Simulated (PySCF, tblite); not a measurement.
# C₂H₈FNSe, a complex of two parts: infrared bands, NMR shifts, interaction energy, spin-spin couplings, core binding energies and electronic excitations, part 3 of 4

tblite 0.8.0 and PySCF 2.14.0. Atoms count from 0, parts from 1.

## Step 7: Core-electron binding energies: SCAN, X2C

The job: settings as JSON, then the geometry in Å.

```
{"job": {"kind": "xps", "holes": 4}, "charge": 0, "multiplicity": 1, "parts": [{"atoms": "0-5", "charge": 0, "multiplicity": 1}, {"atoms": "6-12", "charge": 0, "multiplicity": 1}]}
C     -0.456769     0.230824     0.243000
Se     1.191553     0.054156    -0.771601
F      1.590239    -1.585728     0.065765
H     -1.305887    -0.078036    -0.360801
H     -0.566877     1.259825     0.567442
H     -0.344265    -0.427815     1.098170
C     -0.534549     2.896148    -1.889577
N      0.724744     2.167140    -1.907809
H     -0.730311     3.251994    -0.879564
H     -0.533574     3.758183    -2.564690
H     -1.338421     2.223674    -2.184766
H      1.486542     2.760517    -1.593506
H      0.942878     1.866688    -2.853098
```

Level: delta-SCF UKS SCAN, pcX-2 on the ionised atom, pcseg-1 elsewhere, spin-free X2C.

Output:

```text
ground state, core basis on atom 0 (C), 154 functions
  cycle   1  E = -2658.96457308  |g| = 6.62e-01
  cycle   2  E = -2658.57404730  |g| = 1.58e+00
  cycle   3  E = -2659.04118921  |g| = 2.70e-01
  cycle   4  E = -2659.05702155  |g| = 9.13e-02
  cycle   5  E = -2659.05863758  |g| = 3.81e-02
  cycle   6  E = -2659.05904700  |g| = 6.18e-03
  cycle   7  E = -2659.05905047  |g| = 2.59e-03
  cycle   8  E = -2659.05905592  |g| = 1.06e-03
  cycle   9  E = -2659.05905498  |g| = 2.08e-04
  E(ground) = -2659.07179326 Eh
hole in C 1s of atom 0
  cycle   1  E = -2647.80174011  |g| = 1.51e+00
  cycle   2  E = -2646.93759324  |g| = 1.91e+00
  cycle   3  E = -2648.26959559  |g| = 5.02e-01
  cycle   4  E = -2648.23318390  |g| = 6.08e-01
  cycle   5  E = -2648.36967312  |g| = 1.20e-01
  cycle   6  E = -2648.37633947  |g| = 3.19e-02
  cycle   7  E = -2648.37680187  |g| = 1.36e-02
  cycle   8  E = -2648.37686601  |g| = 6.03e-03
  cycle   9  E = -2648.37688522  |g| = 1.58e-03
  cycle  10  E = -2648.37688818  |g| = 7.22e-04
  cycle  11  E = -2648.37688765  |g| = 2.39e-04
  E(ion) = -2648.39009698 Eh   <S^2> = 0.7711   hole on atom = 1.000   binding energy = 290.664 eV
ground state, core basis on atom 2 (F), 154 functions
  cycle   1  E = -2659.10296914  |g| = 1.15e-01
  cycle   2  E = -2659.10277561  |g| = 3.98e-02
  cycle   3  E = -2659.10191987  |g| = 8.01e-02
  cycle   4  E = -2659.10304904  |g| = 6.30e-03
  cycle   5  E = -2659.10305999  |g| = 1.31e-03
  cycle   6  E = -2659.10306009  |g| = 2.91e-04
  E(ground) = -2659.11763977 Eh
hole in F 1s of atom 2
  cycle   1  E = -2632.83749154  |g| = 2.59e+00
  cycle   2  E = -2632.44479317  |g| = 2.28e+00
  cycle   3  E = -2633.49979768  |g| = 7.25e-01
  cycle   4  E = -2633.49071050  |g| = 7.06e-01
  cycle   5  E = -2633.77154507  |g| = 8.66e-02
  cycle   6  E = -2633.77581233  |g| = 3.78e-02
  cycle   7  E = -2633.77666669  |g| = 8.51e-03
  cycle   8  E = -2633.77669768  |g| = 4.27e-03
  cycle   9  E = -2633.77671209  |g| = 8.77e-04
  cycle  10  E = -2633.77671262  |g| = 3.29e-04
  E(ion) = -2633.79972325 Eh   <S^2> = 0.7589   hole on atom = 1.000   binding energy = 688.936 eV
ground state, core basis on atom 6 (C), 154 functions
  cycle   1  E = -2659.05704272  |g| = 5.69e-02
  cycle   2  E = -2659.05703610  |g| = 1.77e-02
  cycle   3  E = -2659.05696620  |g| = 2.58e-02
  cycle   4  E = -2659.05708480  |g| = 7.26e-03
  cycle   5  E = -2659.05709901  |g| = 8.30e-04
  cycle   6  E = -2659.05709715  |g| = 1.44e-04
  E(ground) = -2659.06999051 Eh
hole in C 1s of atom 6
  cycle   1  E = -2647.76200896  |g| = 1.50e+00
  cycle   2  E = -2642.02788303  |g| = 3.40e+00
  cycle   3  E = -2647.41684020  |g| = 1.32e+00
  cycle   4  E = -2648.18735939  |g| = 5.55e-01
  cycle   5  E = -2648.28954621  |g| = 2.11e-01
  cycle   6  E = -2648.31013972  |g| = 8.17e-02
  cycle   7  E = -2648.31255006  |g| = 4.27e-02
  cycle   8  E = -2648.31328540  |g| = 8.33e-03
  cycle   9  E = -2648.31332115  |g| = 2.69e-03
  cycle  10  E = -2648.31332732  |g| = 1.52e-03
  cycle  11  E = -2648.31333068  |g| = 1.11e-03
  cycle  12  E = -2648.31333191  |g| = 3.21e-04
  E(ion) = -2648.32568155 Eh   <S^2> = 0.7705   hole on atom = 1.000   binding energy = 292.368 eV
ground state, core basis on atom 7 (N), 154 functions
  cycle   1  E = -2659.06843041  |g| = 7.46e-02
  cycle   2  E = -2659.06834767  |g| = 2.84e-02
  cycle   3  E = -2659.06825287  |g| = 3.56e-02
  cycle   4  E = -2659.06850189  |g| = 9.92e-03
  cycle   5  E = -2659.06852447  |g| = 1.40e-03
  cycle   6  E = -2659.06852161  |g| = 2.76e-04
  E(ground) = -2659.08009599 Eh
hole in N 1s of atom 7
  cycle   1  E = -2643.43826087  |g| = 1.86e+00
  cycle   2  E = -2635.72140122  |g| = 3.81e+00
  cycle   3  E = -2643.32379177  |g| = 1.36e+00
  cycle   4  E = -2644.02377717  |g| = 5.70e-01
  cycle   5  E = -2644.12211741  |g| = 1.97e-01
  cycle   6  E = -2644.14032489  |g| = 6.63e-02
  cycle   7  E = -2644.14218475  |g| = 1.27e-02
  cycle   8  E = -2644.14225262  |g| = 3.23e-03
  cycle   9  E = -2644.14225798  |g| = 1.37e-03
  cycle  10  E = -2644.14226053  |g| = 5.67e-04
  cycle  11  E = -2644.14225939  |g| = 3.98e-04
  E(ion) = -2644.15357187 Eh   <S^2> = 0.7653   hole on atom = 1.000   binding energy = 406.171 eV

== part 1 alone, relaxed ==
ground state, core basis on atom 0 (C), 101 functions
  cycle   1  E = -2563.15867968  |g| = 5.17e-01
  cycle   2  E = -2562.90973445  |g| = 1.25e+00
  cycle   3  E = -2563.20639521  |g| = 1.54e-01
  cycle   4  E = -2563.21117416  |g| = 6.02e-02
  cycle   5  E = -2563.21201295  |g| = 1.76e-02
  cycle   6  E = -2563.21211184  |g| = 2.37e-03
  cycle   7  E = -2563.21211270  |g| = 6.15e-04
  cycle   8  E = -2563.21211337  |g| = 1.27e-04
  E(ground) = -2563.21884856 Eh
hole in C 1s of atom 0
  cycle   1  E = -2551.92587406  |g| = 1.50e+00
  cycle   2  E = -2551.11237775  |g| = 1.88e+00
  cycle   3  E = -2552.38625070  |g| = 5.09e-01
  cycle   4  E = -2552.37558072  |g| = 5.59e-01
  cycle   5  E = -2552.48908216  |g| = 1.03e-01
  cycle   6  E = -2552.49395292  |g| = 2.15e-02
  cycle   7  E = -2552.49423283  |g| = 5.42e-03
  cycle   8  E = -2552.49425088  |g| = 1.39e-03
  cycle   9  E = -2552.49425481  |g| = 6.35e-04
  cycle  10  E = -2552.49425527  |g| = 1.73e-04
  E(ion) = -2552.50171559 Eh   <S^2> = 0.7710   hole on atom = 1.000   binding energy = 291.628 eV
ground state, core basis on atom 2 (F), 101 functions
  cycle   1  E = -2563.25598890  |g| = 1.16e-01
  cycle   2  E = -2563.25560113  |g| = 5.62e-02
  cycle   3  E = -2563.25471422  |g| = 9.24e-02
  cycle   4  E = -2563.25609872  |g| = 4.47e-03
  cycle   5  E = -2563.25610287  |g| = 5.85e-04
  cycle   6  E = -2563.25610627  |g| = 2.40e-04
  E(ground) = -2563.26439211 Eh
hole in F 1s of atom 2
  cycle   1  E = -2536.91611497  |g| = 2.59e+00
  cycle   2  E = -2536.77105520  |g| = 2.20e+00
  cycle   3  E = -2537.78762675  |g| = 3.53e-01
  cycle   4  E = -2537.79959661  |g| = 2.44e-01
  cycle   5  E = -2537.83688892  |g| = 5.42e-02
  cycle   6  E = -2537.83861360  |g| = 2.01e-02
  cycle   7  E = -2537.83904862  |g| = 5.30e-03
  cycle   8  E = -2537.83931613  |g| = 6.14e-03
  cycle   9  E = -2537.83912233  |g| = 5.68e-03
  cycle  10  E = -2537.83852423  |g| = 7.46e-03
  cycle  11  E = -2537.83854366  |g| = 9.47e-03
  cycle  12  E = -2537.83851843  |g| = 1.03e-02
  cycle  13  E = -2537.83855704  |g| = 4.36e-03
  cycle  14  E = -2537.83855573  |g| = 4.47e-03
  cycle  15  E = -2537.83855607  |g| = 3.45e-03
  cycle  16  E = -2537.83856313  |g| = 1.88e-03
  cycle  17  E = -2537.83856667  |g| = 1.14e-03
  cycle  18  E = -2537.83856817  |g| = 5.25e-04
  cycle  19  E = -2537.83856888  |g| = 1.25e-04
  E(ion) = -2537.85582741 Eh   <S^2> = 0.7588   hole on atom = 1.000   binding energy = 691.402 eV

== part 2 alone, relaxed ==
ground state, core basis on atom 0 (C), 84 functions
  cycle   1  E = -95.80573367  |g| = 4.25e-01
  cycle   2  E = -95.76481177  |g| = 5.93e-01
  cycle   3  E = -95.84800501  |g| = 4.19e-02
  cycle   4  E = -95.84830760  |g| = 1.97e-02
  cycle   5  E = -95.84838529  |g| = 6.51e-03
  cycle   6  E = -95.84839432  |g| = 4.30e-04
  E(ground) = -95.85162276 Eh
hole in C 1s of atom 0
  cycle   1  E = -84.59551917  |g| = 1.50e+00
  cycle   2  E = -84.07580665  |g| = 1.73e+00
  cycle   3  E = -85.09838430  |g| = 3.18e-01
  cycle   4  E = -85.12941392  |g| = 1.29e-01
  cycle   5  E = -85.13601347  |g| = 3.71e-02
  cycle   6  E = -85.13659840  |g| = 6.61e-03
  cycle   7  E = -85.13663581  |g| = 2.75e-03
  cycle   8  E = -85.13664494  |g| = 1.28e-03
  cycle   9  E = -85.13664708  |g| = 2.00e-04
  E(ion) = -85.13924690 Eh   <S^2> = 0.7707   hole on atom = 1.000   binding energy = 291.499 eV
ground state, core basis on atom 1 (N), 84 functions
  cycle   1  E = -95.86144402  |g| = 7.63e-02
  cycle   2  E = -95.86134737  |g| = 3.36e-02
  cycle   3  E = -95.86134629  |g| = 3.39e-02
  cycle   4  E = -95.86157363  |g| = 2.29e-03
  cycle   5  E = -95.86157505  |g| = 5.01e-04
  cycle   6  E = -95.86157577  |g| = 3.94e-05
  E(ground) = -95.86399051 Eh
hole in N 1s of atom 1
  cycle   1  E = -80.29865455  |g| = 1.85e+00
  cycle   2  E = -79.82965656  |g| = 1.97e+00
  cycle   3  E = -80.94234094  |g| = 3.35e-01
  cycle   4  E = -80.97469906  |g| = 5.04e-02
  cycle   5  E = -80.97548451  |g| = 2.73e-02
  cycle   6  E = -80.97584733  |g| = 5.59e-03
  cycle   7  E = -80.97586349  |g| = 1.33e-03
  cycle   8  E = -80.97586492  |g| = 4.66e-04
  E(ion) = -80.97732592 Eh   <S^2> = 0.7648   hole on atom = 1.000   binding energy = 405.087 eV
```

Run time: 86 s. Hardware: 1 thread of Intel Xeon Platinum 8259CL at 2.50GHz, shared host; peak memory 0.53 GiB.

The holes in one table. −ε is the ground-state orbital energy:

| hole | stands for | environment | ΔSCF (eV) | −ε (eV) | ⟨S²⟩ |
| --- | --- | --- | --- | --- | --- |
| C1s on C0 | C0 | carbon bonded to Se, 3 H | 290.66 | 274.0 | 0.771 |
| F1s on F2 | F2 | fluorine bonded to Se | 688.94 | 664.3 | 0.759 |
| C1s on C6 | C6 | carbon bonded to N, 3 H | 292.37 | 275.0 | 0.771 |
| N1s on N7 | N7 | nitrogen bonded to C, 2 H | 406.17 | 387.2 | 0.765 |

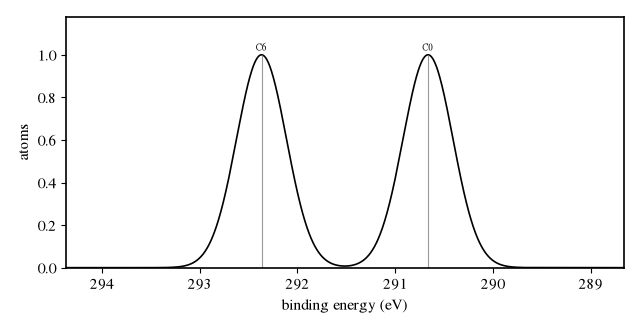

The C1s photoelectron lines, weighted by the number of atoms. Lines are broadened to a width of 0.60 eV (Gaussian).

Against the parts alone, each relaxed by itself:

| hole | alone (eV) | in the cluster | change (eV) |
| --- | --- | --- | --- |
| C1s on C0 | 291.63 | 290.66 | -0.96 |
| F1s on F2 | 691.40 | 688.94 | -2.47 |
| C1s on C6 | 291.50 | 292.37 | +0.87 |
| N1s on N7 | 405.09 | 406.17 | +1.08 |

## Step 8: TDDFT and polarisability: B3LYP/def2-SVPD

Settings changed since step 7:

```diff
@@ -1,2 +1,2 @@
-{"job": {"kind": "xps", "holes": 4}, "charge": 0, "multiplicity": 1, "parts": [{"atoms": "0-5", "charge": 0, "multiplicity": 1}, {"atoms": "6-12", "charge": 0, "multiplicity": 1}]}
+{"job": {"kind": "uv", "xc": "B3LYP", "basis": "def2-SVPD", "nstates": 6, "ntriplets": 2, "ip": false}, "charge": 0, "multiplicity": 1, "parts": [{"atoms": "0-5", "charge": 0, "multiplicity": 1}, {"atoms": "6-12", "charge": 0, "multiplicity": 1}]}
 C     -0.456769     0.230824     0.243000
```

Level: TDDFT B3LYP/def2-SVPD, vertical, gas phase, core orbitals frozen in the response.

Output:

```text
coarse grid: 47888 points
cycle   1  E = -2636.6554017995  dE = -8.071e-01  |g| = 6.534e-01  |ddm| = 4.840e+00
cycle   2  E = -2636.3181596847  dE =  3.372e-01  |g| = 1.526e+00  |ddm| = 1.775e+00
cycle   3  E = -2636.7384842397  dE = -4.203e-01  |g| = 1.677e-01  |ddm| = 1.104e+00
cycle   4  E = -2636.7434923256  dE = -5.008e-03  |g| = 8.036e-02  |ddm| = 2.665e-01
cycle   5  E = -2636.7449229248  dE = -1.431e-03  |g| = 2.061e-02  |ddm| = 9.546e-02
cycle   6  E = -2636.7450319753  dE = -1.091e-04  |g| = 5.865e-03  |ddm| = 3.622e-02
cycle   7  E = -2636.7450386014  dE = -6.626e-06  |g| = 9.795e-04  |ddm| = 8.009e-03
final grid: 101064 points
cycle   8  E = -2636.7450397021  dE =  4.502e-08  |g| = 1.583e-03  |ddm| = 1.159e-02
cycle   9  E = -2636.7450386377  dE =  1.064e-06  |g| = 2.752e-03  |ddm| = 4.329e-03
cycle  10  E = -2636.7450402772  dE = -1.640e-06  |g| = 3.415e-04  |ddm| = 2.575e-03
cycle  11  E = -2636.7450403023  dE = -2.514e-08  |g| = 3.595e-05  |ddm| = 3.524e-04
cycle  12  E = -2636.7450403026  dE = -2.810e-10  |g| = 7.852e-06  |ddm| = 5.643e-05
converged SCF energy = -2636.7450403026

Static polarisability (au): isotropic 72.893, principal 58.002 69.845 90.831

Singlet excitations
state   eV       nm        f      main configurations
  1   3.8531    321.8   0.00004   H->L 0.82, H->L+1 0.17
  2   4.4666    277.6   0.02494   H->L+1 0.77, H->L 0.17
  3   4.7815    259.3   0.00024   H->L+2 0.93
  4   5.7120    217.1   0.01191   H->L+3 0.93
  5   5.8801    210.9   0.02809   H->L+4 0.91
  6   6.2066    199.8   0.00160   H->L+5 0.93

Triplet excitations (Tamm-Dancoff, eV): 3.1245 4.3152

== part 1 alone, relaxed ==
coarse grid: 25232 points
cycle   1  E = -2540.8749369675  dE = -8.244e-01  |g| = 5.502e-01  |ddm| = 2.694e+00
cycle   2  E = -2540.6558110693  dE =  2.191e-01  |g| = 1.230e+00  |ddm| = 1.181e+00
cycle   3  E = -2540.9291762817  dE = -2.734e-01  |g| = 1.080e-01  |ddm| = 8.130e-01
cycle   4  E = -2540.9310339662  dE = -1.858e-03  |g| = 4.744e-02  |ddm| = 1.355e-01
cycle   5  E = -2540.9315632965  dE = -5.293e-04  |g| = 1.025e-02  |ddm| = 5.527e-02
cycle   6  E = -2540.9315953811  dE = -3.208e-05  |g| = 1.138e-03  |ddm| = 1.168e-02
cycle   7  E = -2540.9315956252  dE = -2.441e-07  |g| = 3.129e-04  |ddm| = 1.785e-03
final grid: 52008 points
cycle   8  E = -2540.9315856367  dE = -1.683e-08  |g| = 3.662e-04  |ddm| = 2.175e-03
cycle   9  E = -2540.9315856111  dE =  2.565e-08  |g| = 5.316e-04  |ddm| = 7.800e-04
cycle  10  E = -2540.9315856556  dE = -4.454e-08  |g| = 1.300e-04  |ddm| = 4.208e-04
cycle  11  E = -2540.9315856586  dE = -2.942e-09  |g| = 4.800e-06  |ddm| = 1.032e-04
cycle  12  E = -2540.9315856586  dE = -6.821e-12  |g| = 1.798e-06  |ddm| = 8.226e-06
converged SCF energy = -2540.9315856586

Static polarisability (au): isotropic 42.954, principal 37.720 41.472 49.671

Singlet excitations
state   eV       nm        f      main configurations
  1   2.7594    449.3   0.00003   H->L 1.00
  2   5.3614    231.3   0.00088   H->L+1 0.97
  3   5.7091    217.2   0.00848   H-1->L 0.96
  4   5.8655    211.4   0.05720   H->L+2 0.98
  5   6.8961    179.8   0.04405   H->L+3 0.99
  6   6.9057    179.5   0.00002   H->L+4 0.97

Triplet excitations (Tamm-Dancoff, eV): 1.9383 4.7686

== part 2 alone, relaxed ==
coarse grid: 5248 points
cycle   1  E = -95.7553176210  dE = -1.896e-02  |g| = 3.513e-01  |ddm| = 3.018e+00
cycle   2  E = -95.7274634730  dE =  2.785e-02  |g| = 5.024e-01  |ddm| = 2.233e+00
cycle   3  E = -95.7861522637  dE = -5.869e-02  |g| = 3.695e-02  |ddm| = 1.264e+00
cycle   4  E = -95.7864078304  dE = -2.556e-04  |g| = 1.492e-02  |ddm| = 4.964e-02
cycle   5  E = -95.7864568111  dE = -4.898e-05  |g| = 3.336e-03  |ddm| = 1.928e-02
cycle   6  E = -95.7864594274  dE = -2.616e-06  |g| = 2.487e-04  |ddm| = 6.427e-03
final grid: 49064 points
cycle   7  E = -95.7988265359  dE = -1.480e-05  |g| = 4.323e-03  |ddm| = 4.427e-02
cycle   8  E = -95.7988232630  dE =  3.273e-06  |g| = 5.726e-03  |ddm| = 1.683e-02
cycle   9  E = -95.7988310948  dE = -7.832e-06  |g| = 4.378e-04  |ddm| = 1.041e-02
cycle  10  E = -95.7988311337  dE = -3.885e-08  |g| = 1.209e-04  |ddm| = 8.470e-04
cycle  11  E = -95.7988311369  dE = -3.175e-09  |g| = 1.522e-05  |ddm| = 1.949e-04
cycle  12  E = -95.7988311369  dE = -5.545e-11  |g| = 1.494e-06  |ddm| = 3.275e-05
converged SCF energy = -95.7988311369

Static polarisability (au): isotropic 25.040, principal 23.807 23.862 27.450

Singlet excitations
state   eV       nm        f      main configurations
  1   5.9294    209.1   0.00615   H->L 0.98
  2   7.0350    176.2   0.03772   H->L+1 0.98
  3   7.6341    162.4   0.00792   H->L+2 0.99
  4   8.3267    148.9   0.07871   H->L+3 0.99
  5   8.7217    142.2   0.00016   H->L+4 0.99
  6   9.2971    133.4   0.00562   H->L+5 0.93

Triplet excitations (Tamm-Dancoff, eV): 5.6625 6.8147
```

Wall time 42 s (1 thread of Intel Xeon Platinum 8259CL at 2.50GHz, shared host); peak memory 0.91 GiB.

The orbitals next to the gap, with their largest atomic shares:

| orbital | eV | atoms |
| --- | --- | --- |
| HOMO−3 | -9.67 | F2 86 %, Se1 8 % |
| HOMO−2 | -8.75 | F2 42 %, N7 16 %, C0 15 % |
| HOMO−1 | -7.78 | N7 32 %, Se1 24 %, F2 22 % |
| HOMO | -5.65 | Se1 71 %, F2 13 %, C0 9 % |
| LUMO | -0.63 | Se1 43 %, F2 12 %, N7 9 % |
| LUMO+1 | -0.25 | Se1 38 %, C6 11 %, N7 11 % |
| LUMO+2 | 0.02 | Se1 49 %, C0 11 %, H4 5 % |

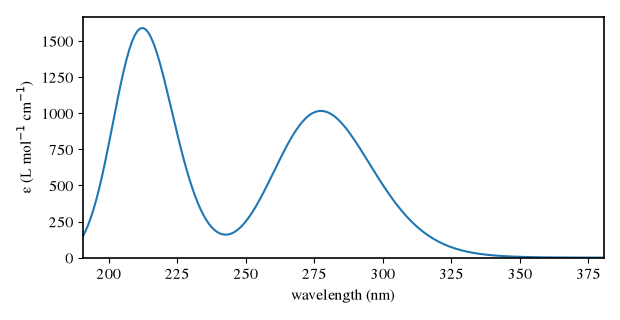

Absorption spectrum: each of the 6 states is a Gaussian band of 0.4 eV half-width at 1/e. Beyond the last state computed it falls off for lack of states.

Further results of this job:

| property | computed |
| --- | --- |
| dipole moment (D) | 6.74 |
| polarisability (Å³) | 10.80 |
| HOMO–LUMO gap (eV) | 5.02 |
| −ε(HOMO) (eV) | 5.65 |

What binding changes (parts relaxed alone, same level, their own basis):

| part | S1 alone (eV) | f | α alone (Å³) |
| --- | --- | --- | --- |
| 1 | 2.76 | 0.000 | 6.37 |
| 2 | 5.93 | 0.006 | 3.71 |

(Continued in part 4 of 4.)
